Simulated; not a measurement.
**AlH₂SBrF₂: molecular dynamics (part 1 of 3)**

System: AlH₂SBrF₂.
Method: RKS PBE0-D4/def2-SVP.

It belongs to a series of runs on one base structure; here: dynamics from the highest image of the converged band. Figures and captions count atoms from 1; the log counts them from 0 in places.

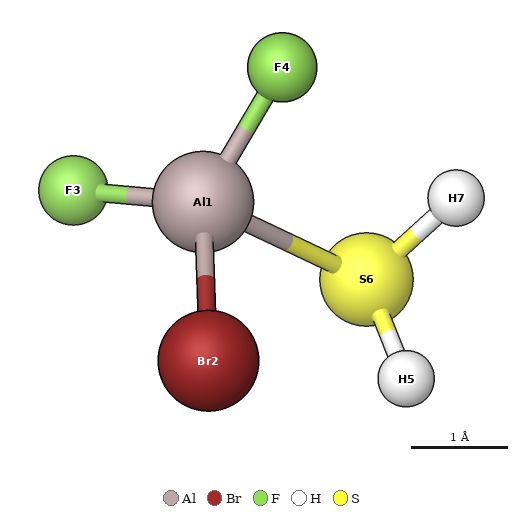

The starting structure (ball-and-stick view, seen at a tilt; atoms are numbered from 1 in the order of the input). Sticks mark near contacts.

**The input**
```yaml
crystal:
  periodic: [false, false, false]
  atoms:
    - { symbol: Al, position_ang: [-0.878548, -0.51128, -0.044451] }
    - { symbol: Br, position_ang: [0.236665, -2.303594, 0.76223] }
    - { symbol: F, position_ang: [-1.65496, -0.673537, -1.503648] }
    - { symbol: F, position_ang: [-1.529121, 0.542792, 1.070758] }
    - { symbol: H, position_ang: [1.966471, 0.214037, -0.100692] }
    - { symbol: S, position_ang: [1.014472, 0.998884, -0.65424] }
    - { symbol: H, position_ang: [0.845022, 1.732697, 0.470144] }
basis:
  gaussian: { orbitals: def2-SVP }
hamiltonian:
  xc: pbe0
  dispersion: d4
md:
  timestep: 0.5
  n_steps: 200
  ensemble: nve
  temperature: 100.0
  initial_velocities: maxwell_boltzmann
  seed: 11434
```

Hardware: 2 threads of Intel Xeon (Sapphire Rapids), 16 GiB of memory available, shared host.

Command:
```bash
dft run input.yaml --threads 2 --pin off --max-ram 3072MiB --backend cpu --events-out ev --progress --plain --runs-dir out
```

**Output**
```
Engine: dft, x86_64-unknown-linux-gnu
Functional definition: PBE0
  parameter a = 0.25
  parameter kappa = 0.804
  parameter beta = 0.06672455060314922
  exchange = (1 - a)*pbe_x(kappa = kappa, mu = beta*pi^2/3) + a*exact_x
  correlation = pbe_c(beta = beta)
1054 factors; integrals over basis functions are off by at most 3.5e-4 eV
mean field evaluation 1: about -92909.3208 eV, gradient 4.8e1 eV
mean field evaluation 2: about -92904.1581 eV, gradient 7.7e1 eV
mean field evaluation 4: about -92912.9767 eV, gradient 1.4e0 eV
mean field evaluation 8: about -92912.9962 eV, gradient 2.9e-2 eV
mean field -92912.99617992 eV, -3414.4896309211 hartree, gradient 4.2e-5 eV, S^2 0.000000; 0 other end points of the search recorded, 0 dependent functions left out
the calculation of the forces begins
reference -92912.99620937 eV, -3414.4896320036 hartree; 42, 42 occupied and 64, 64 virtual orbitals, 1054 factors
md step     0: t =     0.00 fs  T =   100.0 K  F+E_penalty+E_count = -92913.15914522 eV  E_kin = 0.064630 eV  conserved = -92913.09451522 eV  (24 SCF iters)
these checks for a lower state are left out or cut short: starts, cluster_reference, orbital_swaps, neighbouring_geometries, increment
1054 factors; integrals over basis functions are off by at most 3.5e-4 eV
mean field evaluation 16: about -92912.9954 eV, gradient 3.2e-1 eV
mean field -92912.99559753 eV, -3414.4896095188 hartree, gradient 2.7e-5 eV, S^2 0.000000; 0 other end points of the search recorded, 0 dependent functions left out
the calculation of the forces begins
reference -92912.99562698 eV, -3414.4896106010 hartree; 42, 42 occupied and 64, 64 virtual orbitals, 1054 factors
md step     1: t =     0.50 fs  T =    99.2 K  F+E_penalty+E_count = -92913.15861480 eV  E_kin = 0.064105 eV  conserved = -92913.09450987 eV  (22 SCF iters)
[... from here on the SCF iterations and repeated set-up lines of each step are left out, up to the last step ...]
md step     2: t =     1.00 fs  T =    97.3 K  F+E_penalty+E_count = -92913.15740315 eV  E_kin = 0.062906 eV  conserved = -92913.09449669 eV  (22 SCF iters)
md step     3: t =     1.50 fs  T =    94.8 K  F+E_penalty+E_count = -92913.15572008 eV  E_kin = 0.061241 eV  conserved = -92913.09447910 eV  (22 SCF iters)
md step     4: t =     2.00 fs  T =    91.9 K  F+E_penalty+E_count = -92913.15384604 eV  E_kin = 0.059385 eV  conserved = -92913.09446135 eV  (22 SCF iters)
md step     5: t =     2.50 fs  T =    89.1 K  F+E_penalty+E_count = -92913.15206016 eV  E_kin = 0.057612 eV  conserved = -92913.09444854 eV  (22 SCF iters)
md step     6: t =     3.00 fs  T =    86.8 K  F+E_penalty+E_count = -92913.15056427 eV  E_kin = 0.056120 eV  conserved = -92913.09444401 eV  (22 SCF iters)
md step     7: t =     3.50 fs  T =    85.1 K  F+E_penalty+E_count = -92913.14943035 eV  E_kin = 0.054982 eV  conserved = -92913.09444865 eV  (22 SCF iters)
md step     8: t =     4.00 fs  T =    83.7 K  F+E_penalty+E_count = -92913.14858714 eV  E_kin = 0.054127 eV  conserved = -92913.09446053 eV  (22 SCF iters)
md step     9: t =     4.50 fs  T =    82.6 K  F+E_penalty+E_count = -92913.14784999 eV  E_kin = 0.053375 eV  conserved = -92913.09447532 eV  (22 SCF iters)
md step    10: t =     5.00 fs  T =    81.2 K  F+E_penalty+E_count = -92913.14698514 eV  E_kin = 0.052497 eV  conserved = -92913.09448860 eV  (22 SCF iters)
md step    11: t =     5.50 fs  T =    79.4 K  F+E_penalty+E_count = -92913.14578360 eV  E_kin = 0.051287 eV  conserved = -92913.09449613 eV  (23 SCF iters)
md step    12: t =     6.00 fs  T =    76.8 K  F+E_penalty+E_count = -92913.14412604 eV  E_kin = 0.049630 eV  conserved = -92913.09449564 eV  (23 SCF iters)
md step    13: t =     6.50 fs  T =    73.5 K  F+E_penalty+E_count = -92913.14201849 eV  E_kin = 0.047531 eV  conserved = -92913.09448719 eV  (23 SCF iters)
md step    14: t =     7.00 fs  T =    69.8 K  F+E_penalty+E_count = -92913.13959301 eV  E_kin = 0.045120 eV  conserved = -92913.09447272 eV  (23 SCF iters)
md step    15: t =     7.50 fs  T =    65.9 K  F+E_penalty+E_count = -92913.13707705 eV  E_kin = 0.042622 eV  conserved = -92913.09445554 eV  (23 SCF iters)
md step    16: t =     8.00 fs  T =    62.4 K  F+E_penalty+E_count = -92913.13474138 eV  E_kin = 0.040302 eV  conserved = -92913.09443939 eV  (22 SCF iters)
md step    17: t =     8.50 fs  T =    59.4 K  F+E_penalty+E_count = -92913.13284068 eV  E_kin = 0.038413 eV  conserved = -92913.09442774 eV  (23 SCF iters)
md step    18: t =     9.00 fs  T =    57.5 K  F+E_penalty+E_count = -92913.13155928 eV  E_kin = 0.037136 eV  conserved = -92913.09442293 eV  (22 SCF iters)
md step    19: t =     9.50 fs  T =    56.5 K  F+E_penalty+E_count = -92913.13097331 eV  E_kin = 0.036547 eV  conserved = -92913.09442590 eV  (22 SCF iters)
md step    20: t =    10.00 fs  T =    56.6 K  F+E_penalty+E_count = -92913.13103563 eV  E_kin = 0.036600 eV  conserved = -92913.09443598 eV  (22 SCF iters)
md step    21: t =    10.50 fs  T =    57.5 K  F+E_penalty+E_count = -92913.13158645 eV  E_kin = 0.037135 eV  conserved = -92913.09445101 eV  (26 SCF iters)
md step    22: t =    11.00 fs  T =    58.7 K  F+E_penalty+E_count = -92913.13238808 eV  E_kin = 0.037920 eV  conserved = -92913.09446767 eV  (22 SCF iters)
md step    23: t =    11.50 fs  T =    59.9 K  F+E_penalty+E_count = -92913.13317766 eV  E_kin = 0.038696 eV  conserved = -92913.09448213 eV  (22 SCF iters)
md step    24: t =    12.00 fs  T =    60.7 K  F+E_penalty+E_count = -92913.13372773 eV  E_kin = 0.039237 eV  conserved = -92913.09449092 eV  (22 SCF iters)
md step    25: t =    12.50 fs  T =    61.0 K  F+E_penalty+E_count = -92913.13390103 eV  E_kin = 0.039409 eV  conserved = -92913.09449177 eV  (23 SCF iters)
md step    26: t =    13.00 fs  T =    60.7 K  F+E_penalty+E_count = -92913.13368515 eV  E_kin = 0.039201 eV  conserved = -92913.09448445 eV  (22 SCF iters)
md step    27: t =    13.50 fs  T =    59.9 K  F+E_penalty+E_count = -92913.13319581 eV  E_kin = 0.038725 eV  conserved = -92913.09447122 eV  (22 SCF iters)
md step    28: t =    14.00 fs  T =    59.1 K  F+E_penalty+E_count = -92913.13264288 eV  E_kin = 0.038187 eV  conserved = -92913.09445573 eV  (23 SCF iters)
md step    29: t =    14.50 fs  T =    58.5 K  F+E_penalty+E_count = -92913.13226840 eV  E_kin = 0.037825 eV  conserved = -92913.09444301 eV  (22 SCF iters)
md step    30: t =    15.00 fs  T =    58.5 K  F+E_penalty+E_count = -92913.13226984 eV  E_kin = 0.037832 eV  conserved = -92913.09443737 eV  (22 SCF iters)
md step    31: t =    15.50 fs  T =    59.3 K  F+E_penalty+E_count = -92913.13273437 eV  E_kin = 0.038293 eV  conserved = -92913.09444094 eV  (22 SCF iters)
md step    32: t =    16.00 fs  T =    60.6 K  F+E_penalty+E_count = -92913.13360557 eV  E_kin = 0.039153 eV  conserved = -92913.09445304 eV  (23 SCF iters)
md step    33: t =    16.50 fs  T =    62.2 K  F+E_penalty+E_count = -92913.13469403 eV  E_kin = 0.040224 eV  conserved = -92913.09447052 eV  (23 SCF iters)
md step    34: t =    17.00 fs  T =    63.8 K  F+E_penalty+E_count = -92913.13572744 eV  E_kin = 0.041239 eV  conserved = -92913.09448814 eV  (23 SCF iters)
md step    35: t =    17.50 fs  T =    64.9 K  F+E_penalty+E_count = -92913.13642643 eV  E_kin = 0.041925 eV  conserved = -92913.09450168 eV  (23 SCF iters)
md step    36: t =    18.00 fs  T =    65.1 K  F+E_penalty+E_count = -92913.13657692 eV  E_kin = 0.042069 eV  conserved = -92913.09450762 eV  (24 SCF iters)
md step    37: t =    18.50 fs  T =    64.3 K  F+E_penalty+E_count = -92913.13608359 eV  E_kin = 0.041579 eV  conserved = -92913.09450481 eV  (23 SCF iters)
md step    38: t =    19.00 fs  T =    62.7 K  F+E_penalty+E_count = -92913.13498845 eV  E_kin = 0.040494 eV  conserved = -92913.09449436 eV  (23 SCF iters)
md step    39: t =    19.50 fs  T =    60.3 K  F+E_penalty+E_count = -92913.13345449 eV  E_kin = 0.038975 eV  conserved = -92913.09447906 eV  (23 SCF iters)
md step    40: t =    20.00 fs  T =    57.6 K  F+E_penalty+E_count = -92913.13172171 eV  E_kin = 0.037259 eV  conserved = -92913.09446252 eV  (24 SCF iters)
md step    41: t =    20.50 fs  T =    55.1 K  F+E_penalty+E_count = -92913.13004932 eV  E_kin = 0.035601 eV  conserved = -92913.09444863 eV  (23 SCF iters)
md step    42: t =    21.00 fs  T =    52.9 K  F+E_penalty+E_count = -92913.12865648 eV  E_kin = 0.034216 eV  conserved = -92913.09444023 eV  (24 SCF iters)
md step    43: t =    21.50 fs  T =    51.4 K  F+E_penalty+E_count = -92913.12767582 eV  E_kin = 0.033237 eV  conserved = -92913.09443896 eV  (23 SCF iters)
md step    44: t =    22.00 fs  T =    50.6 K  F+E_penalty+E_count = -92913.12712722 eV  E_kin = 0.032682 eV  conserved = -92913.09444488 eV  (25 SCF iters)
md step    45: t =    22.50 fs  T =    50.2 K  F+E_penalty+E_count = -92913.12691685 eV  E_kin = 0.032460 eV  conserved = -92913.09445646 eV  (24 SCF iters)
md step    46: t =    23.00 fs  T =    50.1 K  F+E_penalty+E_count = -92913.12686165 eV  E_kin = 0.032391 eV  conserved = -92913.09447085 eV  (24 SCF iters)
md step    47: t =    23.50 fs  T =    49.9 K  F+E_penalty+E_count = -92913.12673498 eV  E_kin = 0.032251 eV  conserved = -92913.09448438 eV  (23 SCF iters)
md step    48: t =    24.00 fs  T =    49.3 K  F+E_penalty+E_count = -92913.12632485 eV  E_kin = 0.031831 eV  conserved = -92913.09449342 eV  (23 SCF iters)
md step    49: t =    24.50 fs  T =    48.0 K  F+E_penalty+E_count = -92913.12549196 eV  E_kin = 0.030997 eV  conserved = -92913.09449502 eV  (23 SCF iters)
md step    50: t =    25.00 fs  T =    46.0 K  F+E_penalty+E_count = -92913.12421414 eV  E_kin = 0.029726 eV  conserved = -92913.09448812 eV  (23 SCF iters)
md step    51: t =    25.50 fs  T =    43.5 K  F+E_penalty+E_count = -92913.12260264 eV  E_kin = 0.028129 eV  conserved = -92913.09447388 eV  (23 SCF iters)
md step    52: t =    26.00 fs  T =    40.9 K  F+E_penalty+E_count = -92913.12088331 eV  E_kin = 0.026427 eV  conserved = -92913.09445588 eV  (22 SCF iters)
md step    53: t =    26.50 fs  T =    38.5 K  F+E_penalty+E_count = -92913.11934234 eV  E_kin = 0.024904 eV  conserved = -92913.09443851 eV  (23 SCF iters)
md step    54: t =    27.00 fs  T =    36.9 K  F+E_penalty+E_count = -92913.11825223 eV  E_kin = 0.023825 eV  conserved = -92913.09442688 eV  (23 SCF iters)
md step    55: t =    27.50 fs  T =    36.2 K  F+E_penalty+E_count = -92913.11779529 eV  E_kin = 0.023371 eV  conserved = -92913.09442428 eV  (23 SCF iters)
md step    56: t =    28.00 fs  T =    36.5 K  F+E_penalty+E_count = -92913.11801226 eV  E_kin = 0.023581 eV  conserved = -92913.09443141 eV  (23 SCF iters)
md step    57: t =    28.50 fs  T =    37.7 K  F+E_penalty+E_count = -92913.11879157 eV  E_kin = 0.024345 eV  conserved = -92913.09444607 eV  (24 SCF iters)
md step    58: t =    29.00 fs  T =    39.4 K  F+E_penalty+E_count = -92913.11990341 eV  E_kin = 0.025439 eV  conserved = -92913.09446397 eV  (23 SCF iters)
md step    59: t =    29.50 fs  T =    41.1 K  F+E_penalty+E_count = -92913.12106649 eV  E_kin = 0.026587 eV  conserved = -92913.09447977 eV  (23 SCF iters)
md step    60: t =    30.00 fs  T =    42.6 K  F+E_penalty+E_count = -92913.12202729 eV  E_kin = 0.027537 eV  conserved = -92913.09448986 eV  (23 SCF iters)
md step    61: t =    30.50 fs  T =    43.5 K  F+E_penalty+E_count = -92913.12262399 eV  E_kin = 0.028132 eV  conserved = -92913.09449179 eV  (23 SCF iters)
md step    62: t =    31.00 fs  T =    43.8 K  F+E_penalty+E_count = -92913.12282303 eV  E_kin = 0.028337 eV  conserved = -92913.09448562 eV  (22 SCF iters)
md step    63: t =    31.50 fs  T =    43.7 K  F+E_penalty+E_count = -92913.12271850 eV  E_kin = 0.028245 eV  conserved = -92913.09447346 eV  (23 SCF iters)
md step    64: t =    32.00 fs  T =    43.4 K  F+E_penalty+E_count = -92913.12249961 eV  E_kin = 0.028041 eV  conserved = -92913.09445872 eV  (23 SCF iters)
md step    65: t =    32.50 fs  T =    43.2 K  F+E_penalty+E_count = -92913.12239761 eV  E_kin = 0.027952 eV  conserved = -92913.09444515 eV  (22 SCF iters)
md step    66: t =    33.00 fs  T =    43.6 K  F+E_penalty+E_count = -92913.12262624 eV  E_kin = 0.028190 eV  conserved = -92913.09443606 eV  (25 SCF iters)
md step    67: t =    33.50 fs  T =    44.7 K  F+E_penalty+E_count = -92913.12332922 eV  E_kin = 0.028895 eV  conserved = -92913.09443374 eV  (23 SCF iters)
md step    68: t =    34.00 fs  T =    46.6 K  F+E_penalty+E_count = -92913.12454461 eV  E_kin = 0.030106 eV  conserved = -92913.09443871 eV  (23 SCF iters)
md step    69: t =    34.50 fs  T =    49.1 K  F+E_penalty+E_count = -92913.12619380 eV  E_kin = 0.031744 eV  conserved = -92913.09445020 eV  (24 SCF iters)
md step    70: t =    35.00 fs  T =    52.0 K  F+E_penalty+E_count = -92913.12809516 eV  E_kin = 0.033629 eV  conserved = -92913.09446588 eV  (23 SCF iters)
md step    71: t =    35.50 fs  T =    55.0 K  F+E_penalty+E_count = -92913.13000149 eV  E_kin = 0.035519 eV  conserved = -92913.09448235 eV  (23 SCF iters)
md step    72: t =    36.00 fs  T =    57.5 K  F+E_penalty+E_count = -92913.13165365 eV  E_kin = 0.037158 eV  conserved = -92913.09449573 eV  (24 SCF iters)
md step    73: t =    36.50 fs  T =    59.3 K  F+E_penalty+E_count = -92913.13284082 eV  E_kin = 0.038338 eV  conserved = -92913.09450291 eV  (23 SCF iters)
md step    74: t =    37.00 fs  T =    60.3 K  F+E_penalty+E_count = -92913.13345194 eV  E_kin = 0.038950 eV  conserved = -92913.09450178 eV  (23 SCF iters)
md step    75: t =    37.50 fs  T =    60.4 K  F+E_penalty+E_count = -92913.13350698 eV  E_kin = 0.039015 eV  conserved = -92913.09449238 eV  (24 SCF iters)
md step    76: t =    38.00 fs  T =    59.8 K  F+E_penalty+E_count = -92913.13315551 eV  E_kin = 0.038678 eV  conserved = -92913.09447723 eV  (23 SCF iters)
md step    77: t =    38.50 fs  T =    59.1 K  F+E_penalty+E_count = -92913.13263873 eV  E_kin = 0.038179 eV  conserved = -92913.09446014 eV  (23 SCF iters)
md step    78: t =    39.00 fs  T =    58.5 K  F+E_penalty+E_count = -92913.13222475 eV  E_kin = 0.037779 eV  conserved = -92913.09444620 eV  (24 SCF iters)
md step    79: t =    39.50 fs  T =    58.3 K  F+E_penalty+E_count = -92913.13213111 eV  E_kin = 0.037691 eV  conserved = -92913.09443964 eV  (24 SCF iters)
md step    80: t =    40.00 fs  T =    58.8 K  F+E_penalty+E_count = -92913.13246032 eV  E_kin = 0.038018 eV  conserved = -92913.09444241 eV  (24 SCF iters)
md step    81: t =    40.50 fs  T =    59.9 K  F+E_penalty+E_count = -92913.13316928 eV  E_kin = 0.038716 eV  conserved = -92913.09445363 eV  (23 SCF iters)
md step    82: t =    41.00 fs  T =    61.3 K  F+E_penalty+E_count = -92913.13408288 eV  E_kin = 0.039613 eV  conserved = -92913.09446992 eV  (23 SCF iters)
md step    83: t =    41.50 fs  T =    62.6 K  F+E_penalty+E_count = -92913.13494677 eV  E_kin = 0.040461 eV  conserved = -92913.09448613 eV  (22 SCF iters)
md step    84: t =    42.00 fs  T =    63.4 K  F+E_penalty+E_count = -92913.13550362 eV  E_kin = 0.041006 eV  conserved = -92913.09449811 eV  (23 SCF iters)
md step    85: t =    42.50 fs  T =    63.5 K  F+E_penalty+E_count = -92913.13556446 eV  E_kin = 0.041062 eV  conserved = -92913.09450247 eV  (23 SCF iters)
md step    86: t =    43.00 fs  T =    62.8 K  F+E_penalty+E_count = -92913.13505970 eV  E_kin = 0.040561 eV  conserved = -92913.09449826 eV  (24 SCF iters)
md step    87: t =    43.50 fs  T =    61.2 K  F+E_penalty+E_count = -92913.13405432 eV  E_kin = 0.039568 eV  conserved = -92913.09448677 eV  (23 SCF iters)
md step    88: t =    44.00 fs  T =    59.2 K  F+E_penalty+E_count = -92913.13272826 eV  E_kin = 0.038257 eV  conserved = -92913.09447099 eV  (25 SCF iters)
md step    89: t =    44.50 fs  T =    57.1 K  F+E_penalty+E_count = -92913.13133014 eV  E_kin = 0.036875 eV  conserved = -92913.09445466 eV  (22 SCF iters)
md step    90: t =    45.00 fs  T =    55.2 K  F+E_penalty+E_count = -92913.13011806 eV  E_kin = 0.035677 eV  conserved = -92913.09444144 eV  (22 SCF iters)
md step    91: t =    45.50 fs  T =    53.9 K  F+E_penalty+E_count = -92913.12930150 eV  E_kin = 0.034867 eV  conserved = -92913.09443414 eV  (22 SCF iters)
md step    92: t =    46.00 fs  T =    53.5 K  F+E_penalty+E_count = -92913.12899640 eV  E_kin = 0.034562 eV  conserved = -92913.09443421 eV  (22 SCF iters)
md step    93: t =    46.50 fs  T =    53.8 K  F+E_penalty+E_count = -92913.12920167 eV  E_kin = 0.034760 eV  conserved = -92913.09444155 eV  (22 SCF iters)
md step    94: t =    47.00 fs  T =    54.7 K  F+E_penalty+E_count = -92913.12980126 eV  E_kin = 0.035347 eV  conserved = -92913.09445445 eV  (22 SCF iters)
md step    95: t =    47.50 fs  T =    55.9 K  F+E_penalty+E_count = -92913.13059100 eV  E_kin = 0.036121 eV  conserved = -92913.09446998 eV  (22 SCF iters)
md step    96: t =    48.00 fs  T =    57.0 K  F+E_penalty+E_count = -92913.13132568 eV  E_kin = 0.036841 eV  conserved = -92913.09448447 eV  (22 SCF iters)
md step    97: t =    48.50 fs  T =    57.7 K  F+E_penalty+E_count = -92913.13177732 eV  E_kin = 0.037283 eV  conserved = -92913.09449428 eV  (22 SCF iters)
md step    98: t =    49.00 fs  T =    57.7 K  F+E_penalty+E_count = -92913.13179247 eV  E_kin = 0.037296 eV  conserved = -92913.09449669 eV  (22 SCF iters)
md step    99: t =    49.50 fs  T =    57.0 K  F+E_penalty+E_count = -92913.13133474 eV  E_kin = 0.036844 eV  conserved = -92913.09449069 eV  (22 SCF iters)
md step   100: t =    50.00 fs  T =    55.7 K  F+E_penalty+E_count = -92913.13049967 eV  E_kin = 0.036022 eV  conserved = -92913.09447752 eV  (22 SCF iters)
md step   101: t =    50.50 fs  T =    54.2 K  F+E_penalty+E_count = -92913.12949503 eV  E_kin = 0.035034 eV  conserved = -92913.09446073 eV  (22 SCF iters)
md step   102: t =    51.00 fs  T =    52.8 K  F+E_penalty+E_count = -92913.12858675 eV  E_kin = 0.034142 eV  conserved = -92913.09444462 eV  (22 SCF iters)
md step   103: t =    51.50 fs  T =    52.0 K  F+E_penalty+E_count = -92913.12802643 eV  E_kin = 0.033592 eV  conserved = -92913.09443417 eV  (22 SCF iters)
md step   104: t =    52.00 fs  T =    51.9 K  F+E_penalty+E_count = -92913.12797722 eV  E_kin = 0.033545 eV  conserved = -92913.09443250 eV  (22 SCF iters)
md step   105: t =    52.50 fs  T =    52.6 K  F+E_penalty+E_count = -92913.12846504 eV  E_kin = 0.034025 eV  conserved = -92913.09444016 eV  (22 SCF iters)
```

Time and hardware: the PBE0-D4/def2-SVP dynamics run behind this (7 atoms in its input) took 6.8 min of wall time on 2 threads of Intel Xeon Platinum 8488C (Sapphire Rapids). The machine was shared, and the program was a development build.
